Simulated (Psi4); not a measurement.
AlCl$_{2}$F: single-point calculation

- system: AlCl$_{2}$F, SMILES [F][Al]([Cl])[Cl]
- method: MP2/def2-TZVPP, RHF (Psi4 1.11)

The geometry was optimised with mp2/6-311G**.

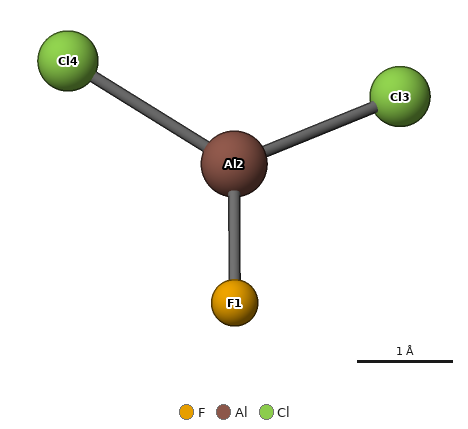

**Figure 1.** The structure as given in the input (ball-and-stick view, seen at a tilt; atoms are numbered from 1 in the order of the input). Sticks mark near contacts.

**Key numbers**

| quantity | value |
| --- | --- |
| outcome | converged |
| total energy | −1261.360586 hartree |
| SCF energy | −1260.668061 hartree |
| MP2 energy | −1261.360586 hartree |
| correlation energy | −0.692525 hartree |
| basis functions | 157 |
| HOMO of the SCF reference | −13.01 eV |
| LUMO of the SCF reference | 1.70 eV |
| hardware | 1 thread of Intel Xeon @ 2.50GHz (Skylake/Cascade Lake), 12 GiB of memory available, shared host |
| wall time | 4.5 s |
| peak memory | 0.29 GiB |

**Input (calc.inp)**
```
memory 1600 mb

molecule {
  0 1
  F
  Al 1 r2
  Cl 2 r3 1 a3
  Cl 2 r4 1 a4 3 d4

  r2 = 1.654033
  r3 = 2.062322
  a3 = 119.43289
  r4 = 2.062201
  a4 = 119.57515
  d4 = -179.99431
}

set {
  num_frozen_docc 16
}

e_tot, wfn = energy('mp2/def2-TZVPP', return_wfn=True)
```

Launch command:
```bash
psi4 -i calc.inp -o calc.out -n 1
```

**The program's output**
```
Psi4 1.11 release

    SCF Algorithm Type (re)set to DF.

   => Loading Basis Set <=

    Name: DEF2-TZVPP
    Role: ORBITAL
    Keyword: BASIS

         ---------------------------------------------------------
                                   SCF
                              RHF Reference
                        1 Threads,   1525 MiB Core
         ---------------------------------------------------------

  ==> Geometry <==

    Molecular point group: c1
    Full point group: C1

    Geometry (in Angstrom), charge = 0, multiplicity = 1:

       Center              X                  Y                   Z               Mass
    ------------   -----------------  -----------------  -----------------  -----------------
         F            0.000053731190     0.000792497211    -1.995714643741    18.998403162730
         AL           0.000053731190     0.000792497211    -0.341681643741    26.981538530000
         CL           0.000053731190    -1.795349458372     0.671751189295    34.968852682000
         CL          -0.000124381405     1.794307417448     0.676147990120    34.968852682000

  Running in c1 symmetry.

  Rotational constants: A =      0.15244  B =      0.07482  C =      0.05019 [cm^-1]
  Rotational constants: A =   4570.07071  B =   2243.15391  C =   1504.62851 [MHz]
  Nuclear repulsion =  243.789470444942481

  Charge       = 0
  Multiplicity = 1
  Electrons    = 56
  Nalpha       = 28
  Nbeta        = 28

  ==> Algorithm <==

  SCF Algorithm Type is DF.
  DIIS enabled.
  MOM disabled.
  Fractional occupation disabled.
  Guess Type is SAD.
  Energy threshold   = 1.00e-08
  Density threshold  = 1.00e-08
  Integral threshold = 1.00e-12

  ==> Primary Basis <==

  Basis Set: DEF2-TZVPP
    Blend: DEF2-TZVPP
    Number of shells: 53
    Number of basis functions: 157
    Number of Cartesian functions: 180
    Spherical Harmonics?: true
    Max angular momentum: 3

   => Loading Basis Set <=

    Name: (DEF2-TZVPP AUX)
    Role: JKFIT
    Keyword: DF_BASIS_SCF

  ==> Integral Setup <==

  DFHelper Memory: AOs need 0.084 GiB; user supplied 1.118 GiB.
  SCF_SUBTYPE=INCORE selected. In-core MEM_DF algorithm will be used.
  Using in-core AOs.

  ==> MemDFJK: Density-Fitted J/K Matrices <==

    J tasked:                   Yes
    K tasked:                   Yes
    wK tasked:                   No
    Memory [MiB]:              1144
    Algorithm:                 Core
    Schwarz Cutoff:           1E-12
    Mask sparsity (%):       8.8766
    Fitting Condition:        1E-10

   => Auxiliary Basis Set <=

  Basis Set: (DEF2-TZVPP AUX)
    Blend: DEF2-UNIVERSAL-JKFIT
    Number of shells: 139
    Number of basis functions: 461
    Number of Cartesian functions: 558
    Spherical Harmonics?: true
    Max angular momentum: 4

  Minimum eigenvalue in the overlap matrix is 5.6393978387E-03.
  Reciprocal condition number of the overlap matrix is 1.3558904540E-03.
    Using symmetric orthogonalization.

  ==> Pre-Iterations <==

  SCF Guess: Superposition of Atomic Densities via on-the-fly atomic UHF (no occupation information).

   -------------------------
    Irrep   Nso     Nmo
   -------------------------
     A        157     157
   -------------------------
    Total     157     157
   -------------------------

  ==> Iterations <==

                           Total Energy        Delta E     RMS |[F,P]|

   @DF-RHF iter SAD: -1259.83192996158596   -1.25983e+03   0.00000e+00
   @DF-RHF iter   1: -1260.60023326439841   -7.68303e-01   2.94716e-03 ADIIS/DIIS
   @DF-RHF iter   2: -1260.64473620556623   -4.45029e-02   1.90105e-03 ADIIS/DIIS
   @DF-RHF iter   3: -1260.66773655649149   -2.30004e-02   1.61256e-04 ADIIS/DIIS
   @DF-RHF iter   4: -1260.66800914130840   -2.72585e-04   5.00266e-05 DIIS
   @DF-RHF iter   5: -1260.66805464078811   -4.54995e-05   1.31602e-05 DIIS
   @DF-RHF iter   6: -1260.66805988155306   -5.24076e-06   4.60619e-06 DIIS
   @DF-RHF iter   7: -1260.66806057727194   -6.95719e-07   9.98103e-07 DIIS
   @DF-RHF iter   8: -1260.66806059780060   -2.05287e-08   1.83947e-07 DIIS
   @DF-RHF iter   9: -1260.66806059855890   -7.58291e-10   4.48724e-08 DIIS
   @DF-RHF iter  10: -1260.66806059861415   -5.52518e-11   1.32769e-08 DIIS
   @DF-RHF iter  11: -1260.66806059861960   -5.45697e-12   3.08726e-09 DIIS
  Energy and wave function converged.

  ==> Post-Iterations <==

    Orbital Energies [Eh]
    ---------------------

    Doubly Occupied:

       1A   -104.843731     2A   -104.843592     3A    -58.566900
       4A    -26.277616     5A    -10.573541     6A    -10.573403
       7A     -8.040108     8A     -8.039970     9A     -8.039307
      10A     -8.039222    11A     -8.039169    12A     -8.039084
      13A     -4.976259    14A     -3.293700    15A     -3.291806
      16A     -3.291394    17A     -1.561552    18A     -1.111368
      19A     -1.098513    20A     -0.701476    21A     -0.650002
      22A     -0.646038    23A     -0.587122    24A     -0.536721
      25A     -0.503182    26A     -0.502098    27A     -0.487334
      28A     -0.477969

    Virtual:

      29A      0.062628    30A      0.072085    31A      0.160380
      32A      0.165206    33A      0.223408    34A      0.260461
      35A      0.278290    36A      0.287373    37A      0.302037
      38A      0.310168    39A      0.324805    40A      0.362359
      41A      0.429361    42A      0.480465    43A      0.503788
      44A      0.510807    45A      0.525215    46A      0.537183
      47A      0.596346    48A      0.606033    49A      0.619810
      50A      0.637908    51A      0.661463    52A      0.699936
      53A      0.723400    54A      0.729805    55A      0.736204
      56A      0.764301    57A      0.794253    58A      0.840483
      59A      0.894330    60A      0.898506    61A      0.900738
      62A      0.921681    63A      0.958730    64A      0.991926
      65A      1.005316    66A      1.042062    67A      1.109322
      68A      1.132263    69A      1.171629    70A      1.180962
      71A      1.203674    72A      1.265386    73A      1.349951
      74A      1.423871    75A      1.455650    76A      2.064022
      77A      2.076649    78A      2.086875    79A      2.100079
      80A      2.106829    81A      2.166144    82A      2.187964
      83A      2.192741    84A      2.199760    85A      2.200208
      86A      2.256573    87A      2.265600    88A      2.282605
      89A      2.316910    90A      2.374197    91A      2.389923
      92A      2.390135    93A      2.391512    94A      2.420052
      95A      2.439668    96A      2.441544    97A      2.467759
      98A      2.540106    99A      2.541871   100A      2.557372
     101A      2.563431   102A      2.567041   103A      2.568963
     104A      2.624861   105A      2.684247   106A      2.702764
     107A      2.707502   108A      2.731839   109A      2.791826
     110A      2.930562   111A      3.068284   112A      3.163942
     113A      3.264385   114A      3.510160   115A      3.514581
     116A      3.588890   117A      3.789934   118A      3.828011
     119A      3.924841   120A      4.215996   121A      4.235600
     122A      4.495921   123A      7.396247   124A      7.403404
     125A      7.408010   126A      7.408802   127A      7.411421
     128A      7.414456   129A      7.434936   130A      8.468451
     131A      8.643817   132A      8.656433   133A      8.669582
     134A      8.669702   135A      8.751202   136A      8.762519
     137A      8.764431   138A      8.795683   139A      8.809368
     140A      8.819072   141A      8.945536   142A      8.985806
     143A      9.156432   144A      9.261780   145A      9.317226
     146A      9.819297   147A     10.120027   148A     10.346936
     149A     11.484100   150A     11.491152   151A     11.498288
     152A     11.577966   153A     11.845221   154A     11.930056
     155A     25.492502   156A     25.711354   157A     58.644101

    Final Occupation by Irrep:
              A
    DOCC [    28 ]
    NA   [    28 ]
    NB   [    28 ]

  @DF-RHF Final Energy: -1260.66806059861960

   => Energetics <=

    Nuclear Repulsion Energy =            243.7894704449424808
    One-Electron Energy =               -2233.6507084346922056
    Two-Electron Energy =                 729.1931773911301207
    Total Energy =                      -1260.6680605986196042

Computation Completed

Properties will be evaluated at   0.000000,   0.000000,   0.000000 [a0]

Properties computed using the SCF density matrix

 Multipole Moments:

 ------------------------------------------------------------------------------------
     Multipole            Electronic (a.u.)      Nuclear  (a.u.)        Total (a.u.)
 ------------------------------------------------------------------------------------

 L = 1.  Multiply by 2.5417464519 to convert [e a0] to [Debye]
 Dipole X            :          0.0001593           -0.0000358            0.0001234
 Dipole Y            :          0.0030751           -0.0005287            0.0025464
 Dipole Z            :         -0.7557929            0.9656366            0.2098437
 Magnitude           :                                                    0.2098592

 ------------------------------------------------------------------------------------

	total time  =          2 seconds =       0.03 minutes

  //>>>>>>>>>>>>>>>>>>>>>>>>>>>>>>>>>>>//
  //               DFMP2               //
  //<<<<<<<<<<<<<<<<<<<<<<<<<<<<<<<<<<<//

   => Loading Basis Set <=

    Name: (DEF2-TZVPP AUX)
    Role: RIFIT
    Keyword: DF_BASIS_MP2

	 --------------------------------------------------------
	                          DF-MP2
	      2nd-Order Density-Fitted Moller-Plesset Theory
	              RMP2 Wavefunction,   1 Threads

	 --------------------------------------------------------

   => Auxiliary Basis Set <=

  Basis Set: (DEF2-TZVPP AUX)
    Blend: DEF2-TZVPP-RI
    Number of shells: 121
    Number of basis functions: 445
    Number of Cartesian functions: 566
    Spherical Harmonics?: true
    Max angular momentum: 4

	 --------------------------------------------------------
	                 NBF =   157, NAUX =   445
	 --------------------------------------------------------
	   CLASS    FOCC     OCC    AOCC    AVIR     VIR    FVIR
	   PAIRS      16      28      12     129     129       0
	 --------------------------------------------------------

	-----------------------------------------------------------
	 ==================> DF-MP2 Energies <====================
	-----------------------------------------------------------
	 Reference Energy          =   -1260.6680605986196042 [Eh]
	 Singles Energy            =      -0.0000000000000000 [Eh]
	 Same-Spin Energy          =      -0.1788585944215282 [Eh]
	 Opposite-Spin Energy      =      -0.5136665499214810 [Eh]
	 Correlation Energy        =      -0.6925251443430092 [Eh]
	 Total Energy              =   -1261.3605857429627122 [Eh]
	-----------------------------------------------------------
	 ================> DF-SCS-MP2 Energies <==================
	-----------------------------------------------------------
	 SCS Same-Spin Scale       =       0.3333333333333333 [-]
	 SCS Opposite-Spin Scale   =       1.2000000000000000 [-]
	 SCS Same-Spin Energy      =      -0.0596195314738427 [Eh]
	 SCS Opposite-Spin Energy  =      -0.6163998599057772 [Eh]
	 SCS Correlation Energy    =      -0.6760193913796200 [Eh]
	 SCS Total Energy          =   -1261.3440799899992726 [Eh]
	-----------------------------------------------------------

	total time  =          1 seconds =       0.02 minutes

    Psi4 run time: 0:00:02.86
```

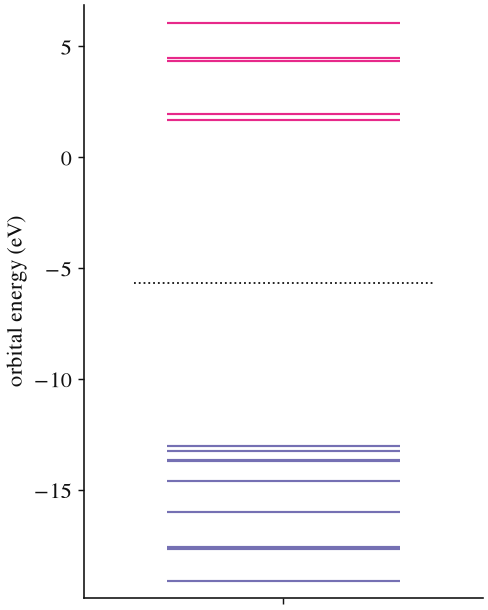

**Figure 2.** Orbital energies near the frontier (SCF reference); the dotted line parts filled from empty levels, and levels within 0.02 eV of each other stand side by side. Highest filled −13.01 eV, lowest empty 1.70 eV, 14.71 eV apart.
